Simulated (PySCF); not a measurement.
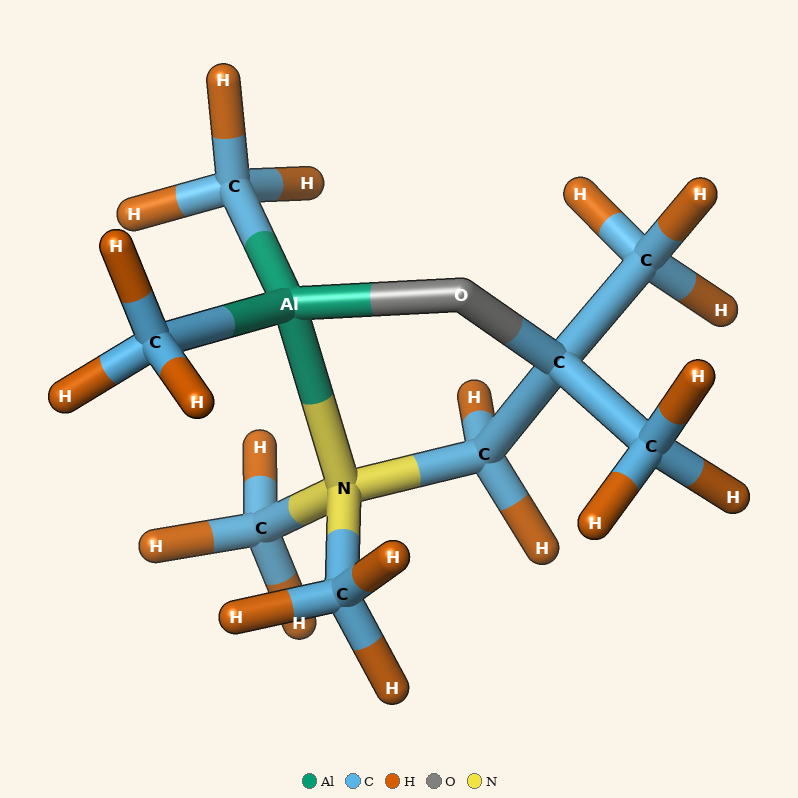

The geometry was computed by an optimisation with PBE0-D3(BJ)/def2-SVP. No frequency run is at hand to confirm it as a minimum. Properties computed with CAM-B3LYP/def2-SVPD, gas phase (PySCF 2.14.0). Excitations: vertical, linear response.

Computed properties:

The species is C₈H₂₀AlNO.
- dipole moment: 4.68 D
- HOMO energy (Kohn–Sham orbital): −8.01 eV
- LUMO energy (Kohn–Sham orbital): 0.73 eV
- HOMO–LUMO gap: 8.74 eV
- mean static polarisability: 130.1 bohr³
- lowest vertical singlet excitation: 6.31 eV
- its oscillator strength: 0.078

Time and hardware: the TDDFT CAM-B3LYP/def2-SVPD run behind this (31 atoms in its input) took 2.8 min of wall time on 2 threads of AMD EPYC 7B13, with a peak memory of 2.9 GiB. The host was shared, so the time is rough.
